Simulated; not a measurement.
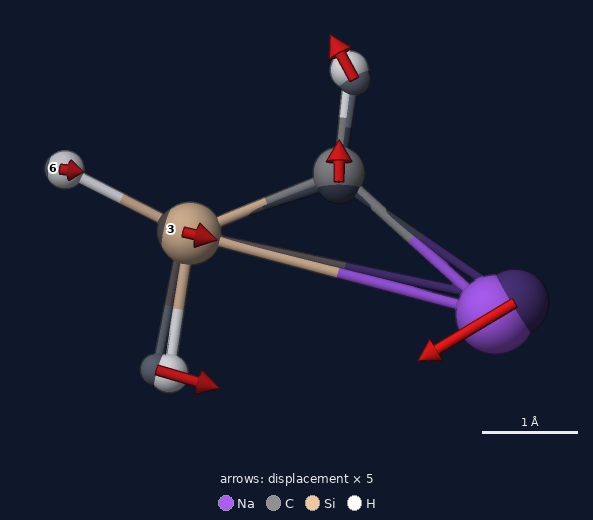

A relaxation of CH$_{3}$NaSi. The starting structure is drawn faded, the final one solid; red arrows show the displacements, 5 times their true length. The two geometries are superimposed by the best rigid fit.

The picture is a ball-and-stick view, seen at a tilt.

Theory: RKS PBE0-D4/def2-TZVP. (force threshold 0.005 eV/Å; at most 200 steps)

### Which element moves most?

Sodium: up to 0.24 Å, against 0.14 Å for hydrogen.

### Describe the change and its energy.

The energy falls by 6.27 kJ/mol in 6 accepted moves (7 points after the start). The largest force component goes from 1 to 0.0017 eV/Å. The line search rejected the trial step at point 4 of the run, counted from 0. The largest move after the best rigid fit is that of the Na atom, 0.24 Å. By element the largest moves are Na 0.24 Å, H 0.14 Å, C 0.09 Å, Si 0.08 Å. Among the contacts that change: Na–Si 3.615 → 3.366 Å, C–Si 1.735 → 1.700 Å, C–Na 2.276 → 2.248 Å, H–Si 1.471 → 1.497 Å. Bond angles that change, for instance: Na–C–Si 128.1° → 116.3°, Na–C–H 116.2° → 126.5°, C–Si–H 135.5° → 131.2°.

Run time: the run behind this (6 atoms in its input) took 16 s of wall time on 2 threads (processor not recorded). The program was a development build.
